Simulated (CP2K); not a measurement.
# CH4FNOSn (SMILES [F][SnH]1[NH]C[O]1): a chain of runs, part 2 of 2

CP2K 2026.2. Earlier steps stand in the parts before.

### Step 3. Vibrational wavenumbers at GFN1-xTB (run 2)

molecule.xyz reads:

```xyz
9

F      8.062354    12.121661     9.716075
Sn     9.709794    11.150760     9.545569
N      9.920608     9.911398    11.202155
C      9.807223     8.744369    10.313112
O      9.615779     9.202770     9.021500
H     10.378771    12.110244     8.281705
H     10.853503     9.987198    11.585346
H     10.721043     8.135369    10.388179
H      8.935888     8.163892    10.647376
```

mol.inp reads:

```
&GLOBAL
    PROJECT_NAME mol
    RUN_TYPE VIBRATIONAL_ANALYSIS
    PRINT_LEVEL LOW
&END GLOBAL

&FORCE_EVAL
    METHOD Quickstep
    &DFT
        CHARGE 0
        MULTIPLICITY 1
        ! Quickstep
        &QS
            METHOD XTB
            EPS_DEFAULT 1.0E-10
            &XTB
                GFN_TYPE 1
                CHECK_ATOMIC_CHARGES F
            &END XTB
        &END QS
        ! isolated system
        &POISSON
            PERIODIC NONE
            POISSON_SOLVER ANALYTIC
        &END POISSON
        &SCF
            SCF_GUESS ATOMIC
            EPS_SCF 1.0E-08
            MAX_SCF 150
            ADDED_MOS 4
            &DIAGONALIZATION
                ALGORITHM STANDARD
            &END DIAGONALIZATION
            &MIXING
                METHOD BROYDEN_MIXING
                ALPHA 0.4
                NBUFFER 8
            &END MIXING
            &SMEAR ON
                METHOD FERMI_DIRAC
                ELECTRONIC_TEMPERATURE [K] 300
            &END SMEAR
        &END SCF
        ! extra output
        &PRINT
            &MOMENTS
                PERIODIC F
                REFERENCE COM
                MAX_MOMENT 1
            &END MOMENTS
            &MULLIKEN OFF
            &END MULLIKEN
            &HIRSHFELD OFF
            &END HIRSHFELD
        &END PRINT
    &END DFT
    ! structure
    &SUBSYS
        &CELL
            ABC [angstrom] 18.8 20 19.3
            PERIODIC NONE
        &END CELL
        &TOPOLOGY
            COORD_FILE_NAME molecule.xyz
            COORD_FILE_FORMAT XYZ
            &CENTER_COORDINATES
            &END CENTER_COORDINATES
        &END TOPOLOGY
    &END SUBSYS
&END FORCE_EVAL

! normal modes by finite differences
&VIBRATIONAL_ANALYSIS
    DX 0.02
    INTENSITIES T
    NPROC_REP 1
    ! extra output
    &PRINT
        &PROGRAM_RUN_INFO ON
        &END PROGRAM_RUN_INFO
    &END PRINT
&END VIBRATIONAL_ANALYSIS
```

The run is started by

```sh
$ OMP_NUM_THREADS=1 cp2k.psmp -i mol.inp -o mol.out
```

The log of the run:

```text
CP2K| version string:                                       CP2K version 2026.2
 CP2K| Input file name                                                   mol.inp

 GLOBAL| Basis set file name                                           BASIS_SET
 GLOBAL| Potential file name                                           POTENTIAL
 GLOBAL| Coordinate file name                                       molecule.xyz
 GLOBAL| Method name                                                        CP2K
 GLOBAL| Project name                                                        mol
 GLOBAL| Run type                                           VIBRATIONAL_ANALYSIS
 GLOBAL| FFT library                                                       FFTW3
 GLOBAL| Diagonalization library                                       ScaLAPACK
 GLOBAL| Global print level                                                  LOW
 GLOBAL| Total number of message passing processes                             1
 GLOBAL| Number of threads for this process                                    1
 GLOBAL| CPU model name                          AMD EPYC 7R43 64-Core Processor

 GENERATE|  Preliminary Number of Bonds generated:                             0
 GENERATE|  Achieved consistency in connectivity generation.

 TOTAL NUMBERS AND MAXIMUM NUMBERS

  Total number of            - Atomic kinds:                                   6
                             - Atoms:                                          9
                             - Shell sets:                                    19
                             - Shells:                                        19
                             - Primitive Cartesian functions:                130
                             - Cartesian basis functions:                     34
                             - Spherical basis functions:                     33

  Maximum angular momentum of the orbital basis functions:                     2

 SCF PARAMETERS         Density guess:                                    ATOMIC
                        --------------------------------------------------------
                        max_scf:                                             150
                        max_scf_history:                                       0
                        max_diis:                                              4
                        --------------------------------------------------------
                        eps_scf:                                        1.00E-08
                        eps_scf_history:                                0.00E+00
                        eps_diis:                                       1.00E-01
                        eps_eigval:                                     1.00E-05
                        --------------------------------------------------------
                        level_shift [a.u.]:                             0.000000
                        added MOs                                         4    0
                        --------------------------------------------------------
                        Mixing method:                            BROYDEN_MIXING
                                                charge density mixing in g-space
                        --------------------------------------------------------
                        Smear method:                                FERMI_DIRAC
                        Electronic temperature [K]:                        300.0
                        Electronic temperature [a.u.]:                  9.50E-04
                        Accuracy threshold:                             1.00E-10
                        --------------------------------------------------------
                        No outer SCF

 *******************************************************************************
 *******************************************************************************
 **                                                                           **
 **  #  #   #    #                  #     #                      ##           **
 **  #  #        ###   # ##   ###  ####         ##   # #    ###   #           **
 **  #  #   #    #  #  ##    #  #   #     #    #  #  ## #  #  #   #           **
 **   ##    #    #  #  #     # ##   #     #    #  #  #  #  # ##   #           **
 **   ##    #    ###   #      # #    ##   #     ##   #  #   # #  ###          **
 **                                                                           **
 **   ##               ##                 #                                   **
 **  #  #  # #    ###   #    #  #   ###         ###                           **
 **  #  #  ## #  #  #   #    #  #  ##     #    ##                             **
 **                           ##                                              **
 **                                       2008 - 2015                         **
 *******************************************************************************
 *******************************************************************************

  (   0 :    0,   0)

 VIB| Vibrational Analysis Info
 VIB| REPLICA Nr.    1- Energy and Forces for particle:    1  coordinate: X + DX
 VIB|                                     Total energy:         -19.777855748180
 VIB|    ATOM                            X                Y                Z
 VIB|      F                      -0.001985414      0.001112249      0.000193982
 VIB|      Sn                      0.002075723     -0.001015155     -0.000247670
[... 3 lines left out ...]
  Dipole moment [Debye]
[... 9 lines left out ...]
  Dipole moment [Debye]
[... 9 lines left out ...]
  Dipole moment [Debye]
[... 9 lines left out ...]
  Dipole moment [Debye]
[... 9 lines left out ...]
  Dipole moment [Debye]
[... 9 lines left out ...]
  Dipole moment [Debye]
[... 9 lines left out ...]
  Dipole moment [Debye]
[... 9 lines left out ...]
  Dipole moment [Debye]
[... 9 lines left out ...]
  Dipole moment [Debye]
[... 9 lines left out ...]
  Dipole moment [Debye]
[... 9 lines left out ...]
  Dipole moment [Debye]
[... 9 lines left out ...]
  Dipole moment [Debye]
[... 9 lines left out ...]
  Dipole moment [Debye]
[... 9 lines left out ...]
  Dipole moment [Debye]
[... 9 lines left out ...]
  Dipole moment [Debye]
[... 9 lines left out ...]
  Dipole moment [Debye]
[... 9 lines left out ...]
  Dipole moment [Debye]
[... 9 lines left out ...]
  Dipole moment [Debye]
[... 9 lines left out ...]
  Dipole moment [Debye]
[... 9 lines left out ...]
  Dipole moment [Debye]
[... 9 lines left out ...]
  Dipole moment [Debye]
[... 9 lines left out ...]
  Dipole moment [Debye]
[... 9 lines left out ...]
  Dipole moment [Debye]
[... 9 lines left out ...]
  Dipole moment [Debye]
[... 9 lines left out ...]
  Dipole moment [Debye]
[... 9 lines left out ...]
  Dipole moment [Debye]
[... 9 lines left out ...]
  Dipole moment [Debye]
[... 9 lines left out ...]
  Dipole moment [Debye]
[... 9 lines left out ...]
  Dipole moment [Debye]
[... 9 lines left out ...]
  Dipole moment [Debye]
[... 9 lines left out ...]
  Dipole moment [Debye]
[... 9 lines left out ...]
  Dipole moment [Debye]
[... 9 lines left out ...]
  Dipole moment [Debye]
[... 9 lines left out ...]
  Dipole moment [Debye]
[... 9 lines left out ...]
  Dipole moment [Debye]
[... 9 lines left out ...]
  Dipole moment [Debye]
[... 9 lines left out ...]
  Dipole moment [Debye]
[... 9 lines left out ...]
  Dipole moment [Debye]
[... 9 lines left out ...]
  Dipole moment [Debye]
[... 9 lines left out ...]
  Dipole moment [Debye]
[... 9 lines left out ...]
  Dipole moment [Debye]
[... 9 lines left out ...]
  Dipole moment [Debye]
[... 9 lines left out ...]
  Dipole moment [Debye]
[... 9 lines left out ...]
  Dipole moment [Debye]
[... 9 lines left out ...]
  Dipole moment [Debye]
[... 9 lines left out ...]
  Dipole moment [Debye]
[... 9 lines left out ...]
  Dipole moment [Debye]
[... 9 lines left out ...]
  Dipole moment [Debye]
[... 9 lines left out ...]
  Dipole moment [Debye]
[... 9 lines left out ...]
  Dipole moment [Debye]
[... 9 lines left out ...]
  Dipole moment [Debye]
[... 9 lines left out ...]
  Dipole moment [Debye]
[... 9 lines left out ...]
  Dipole moment [Debye]
[... 9 lines left out ...]
  Dipole moment [Debye]
[... 55 lines left out ...]
 VIB| Hessian in cartesian coordinates (mass weighted)
[... 95 lines left out ...]
 VIB| Frequencies after removal of the rotations and translations

 VIB| Internal  Low frequencies ---
 VIB|  1.4434938E-01  2.0850944E-01  3.6917975E-01  2.0383934E+00  2.7052697E+00
 VIB|  4.1753975E+00  4.3873428E+00  4.6649730E+00  9.2858317E+00  1.1060081E+01
 VIB|  2.0236707E+01  2.1841288E+01  2.6248769E+01  3.0156350E+01  3.2000426E+01
 VIB|  3.5820383E+01  4.5774504E+01  5.5406857E+01  1.7948557E+02  1.8288566E+02
 VIB|  2.4799162E+02
 VIB| No Raman intensities available. Check input

 VIB|                        NORMAL MODES - CARTESIAN DISPLACEMENTS
 VIB|
 VIB|                         1                    2                    3
 VIB|Frequency (cm^-1)  8.3385739337E+01    1.0021833688E+02    1.3335314488E+02
 VIB|IR int (KM/Mole)   2.9275682050E+00    2.3472952784E+00    1.2469335130E+01
 VIB|Red.Masses (a.u.)  6.6104852965E+00    7.4180585743E+00    2.6276236492E+00
 VIB|Frc consts (a.u.)  1.7394356068E-03    2.8195258841E-03    1.7683211084E-03
  ATOM  EL               X     Y     Z       X     Y     Z       X     Y     Z
     1  F               0.16  0.33  0.15    0.04  0.24 -0.36   -0.00 -0.06 -0.01
     2  Sn             -0.06 -0.04 -0.03   -0.05 -0.02  0.07    0.03  0.01 -0.00
     3  N              -0.20  0.00  0.01    0.29 -0.11 -0.02   -0.15  0.00 -0.00
[... 5 lines of this table left out ...]
     9  H               0.35 -0.27 -0.09    0.31 -0.15  0.07    0.44 -0.33  0.08

 VIB|                         4                    5                    6
 VIB|Frequency (cm^-1)  3.1334901155E+02    3.6098538152E+02    4.4846984074E+02
 VIB|IR int (KM/Mole)   9.7942698705E-01    4.6071914548E+00    5.9931597926E+00
 VIB|Red.Masses (a.u.)  1.5120013758E+00    2.5191163633E+00    1.1982370612E+00
 VIB|Frc consts (a.u.)  5.6182400242E-03    1.2422783138E-02    9.1201226257E-03
  ATOM  EL               X     Y     Z       X     Y     Z       X     Y     Z
     1  F              -0.04  0.03 -0.03    0.07 -0.04 -0.03   -0.08  0.02  0.03
     2  Sn              0.01  0.03  0.00   -0.01 -0.04  0.03    0.01  0.00 -0.01
     3  N              -0.00 -0.11  0.03   -0.01  0.15 -0.04   -0.00 -0.02  0.03
[... 5 lines of this table left out ...]
     9  H              -0.01 -0.09  0.00   -0.01  0.14 -0.08    0.03 -0.04 -0.02

 VIB|                         7                    8                    9
 VIB|Frequency (cm^-1)  4.5971122770E+02    4.7403334859E+02    6.6879763939E+02
 VIB|IR int (KM/Mole)   6.8444541984E+01    2.9661710854E+01    2.7799227588E+01
 VIB|Red.Masses (a.u.)  6.0391400609E+00    9.2008564731E+00    1.2393190665E+00
 VIB|Frc consts (a.u.)  4.8298847572E-02    7.8241558441E-02    2.0977997975E-02
  ATOM  EL               X     Y     Z       X     Y     Z       X     Y     Z
     1  F               0.34 -0.22 -0.02   -0.24  0.13  0.01    0.01 -0.01  0.00
     2  Sn             -0.06  0.08  0.02    0.05 -0.00  0.07    0.01  0.00 -0.00
     3  N              -0.01  0.02 -0.13   -0.04  0.29 -0.35   -0.08 -0.02  0.10
[... 5 lines of this table left out ...]
     9  H               0.02 -0.09  0.10    0.03  0.09  0.23    0.10 -0.14 -0.04

 VIB|                        10                   11                   12
 VIB|Frequency (cm^-1)  7.2990021358E+02    9.8731162213E+02    1.0257073088E+03
 VIB|IR int (KM/Mole)   8.5098619758E+00    7.6891458963E+00    2.0442828156E+01
 VIB|Red.Masses (a.u.)  5.7805620376E+00    2.6243157269E+00    1.6005579595E+00
 VIB|Frc consts (a.u.)  1.1654361706E-01    9.6809065214E-02    6.3724986276E-02
  ATOM  EL               X     Y     Z       X     Y     Z       X     Y     Z
     1  F              -0.02  0.01  0.00   -0.00  0.00  0.00   -0.00  0.00 -0.00
     2  Sn              0.01 -0.01  0.00    0.00  0.00 -0.00   -0.00 -0.00 -0.00
     3  N              -0.08 -0.00 -0.39    0.01  0.17  0.15    0.04  0.12  0.03
[... 5 lines of this table left out ...]
     9  H               0.02 -0.28  0.01   -0.12 -0.00 -0.07    0.20 -0.57 -0.10

 VIB|                        13                   14                   15
 VIB|Frequency (cm^-1)  1.1244464986E+03    1.2052405001E+03    1.2415442733E+03
 VIB|IR int (KM/Mole)   2.5596660445E+01    1.6544518880E+01    1.8285164516E+00
 VIB|Red.Masses (a.u.)  5.8908377012E+00    1.4482992454E+00    1.0759178433E+00
 VIB|Frc consts (a.u.)  2.8186820860E-01    7.9615418673E-02    6.2761740230E-02
  ATOM  EL               X     Y     Z       X     Y     Z       X     Y     Z
     1  F               0.01 -0.00  0.00    0.00 -0.00  0.00   -0.00  0.00 -0.00
     2  Sn             -0.00 -0.01  0.00    0.00  0.00 -0.00   -0.00 -0.00  0.00
     3  N              -0.05  0.01  0.03    0.06 -0.09 -0.01   -0.04  0.02  0.00
[... 5 lines of this table left out ...]
     9  H              -0.17  0.63 -0.06    0.13 -0.23  0.17    0.15  0.12  0.66

 VIB|                        16                   17                   18
 VIB|Frequency (cm^-1)  1.3135585586E+03    1.4848963865E+03    1.6336765929E+03
 VIB|IR int (KM/Mole)   4.0564680570E+00    4.2655423517E+01    2.5850309026E+02
 VIB|Red.Masses (a.u.)  1.1791614335E+00    1.1047236087E+00    1.0278348823E+00
 VIB|Frc consts (a.u.)  7.6995188793E-02    9.2180143725E-02    1.0381185956E-01
  ATOM  EL               X     Y     Z       X     Y     Z       X     Y     Z
     1  F              -0.00  0.00 -0.00   -0.00  0.00  0.00    0.01 -0.00 -0.00
     2  Sn              0.00  0.00  0.00    0.00 -0.00 -0.00   -0.00 -0.01  0.01
     3  N              -0.00  0.03 -0.01    0.00 -0.00  0.00    0.00  0.01 -0.01
[... 5 lines of this table left out ...]
     9  H              -0.07 -0.25 -0.67    0.44 -0.52  0.18    0.02 -0.05 -0.00

 VIB|                        19                   20                   21
 VIB|Frequency (cm^-1)  2.9403504303E+03    2.9680701325E+03    3.4562315705E+03
 VIB|IR int (KM/Mole)   5.1942745577E+01    2.5189926747E+01    1.2288551759E+01
 VIB|Red.Masses (a.u.)  1.0653941794E+00    1.0819064945E+00    1.0752476219E+00
 VIB|Frc consts (a.u.)  3.4857798080E-01    3.6068616980E-01    4.8607759272E-01
  ATOM  EL               X     Y     Z       X     Y     Z       X     Y     Z
     1  F               0.00 -0.00 -0.00    0.00  0.00 -0.00    0.00 -0.00 -0.00
     2  Sn             -0.00  0.00 -0.00   -0.00  0.00  0.00   -0.00 -0.00  0.00
     3  N              -0.00 -0.00 -0.00   -0.00 -0.00 -0.00   -0.07 -0.01 -0.03
[... 5 lines of this table left out ...]
     9  H               0.14  0.06 -0.04    0.79  0.52 -0.30    0.00  0.00 -0.00

 MEMORY| Estimated peak process memory [MiB]                                 218

 -------------------------------------------------------------------------------
 -                                                                             -
 -                                T I M I N G                                  -
 -                                                                             -
 -------------------------------------------------------------------------------
 SUBROUTINE                       CALLS  ASD         SELF TIME        TOTAL TIME
                                MAXIMUM       AVERAGE  MAXIMUM  AVERAGE  MAXIMUM
 CP2K                                 1  1.0    0.006    0.006    4.832    4.832
 vb_anal                              1  2.0    4.645    4.645    4.745    4.745
 -------------------------------------------------------------------------------

 -------------------------------------------------------------------------------
```

It took 6 s on 1 thread of AMD EPYC 7R43 (Zen 3), shared host; peak memory 0.21 GiB.

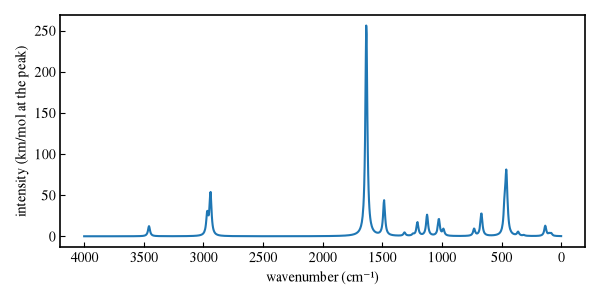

Harmonic infrared spectrum, unscaled, lines broadened by 10 cm⁻¹.

### Step 4. Outcome

What follows sums up all 2 parts.

| quantity | value |
| --- | --- |
| run 1, GFN1-xTB: total energy at the end | -19.77788 Eh |
| run 1, GFN1-xTB: dipole moment (from atomic charges alone) | 4.10 D |
| run 1, GFN1-xTB: dispersion energy | -6.80 kJ/mol |
| run 2, GFN1-xTB: lowest harmonic wavenumber | 83 cm⁻¹ |
| run 2, GFN1-xTB: highest harmonic wavenumber | 3456 cm⁻¹ |
| run 2, GFN1-xTB: zero-point energy | 138.5 kJ/mol |

**Reading.** The dipole (run 1, GFN1-xTB) comes from point charges on the atoms alone, without atomic dipoles, so it is partial. The optimisation (run 1, GFN1-xTB) took 29 steps and changed the energy by -0.718 eV. All 21 modes (run 2, GFN1-xTB) are real, so the shape is a minimum at this level.
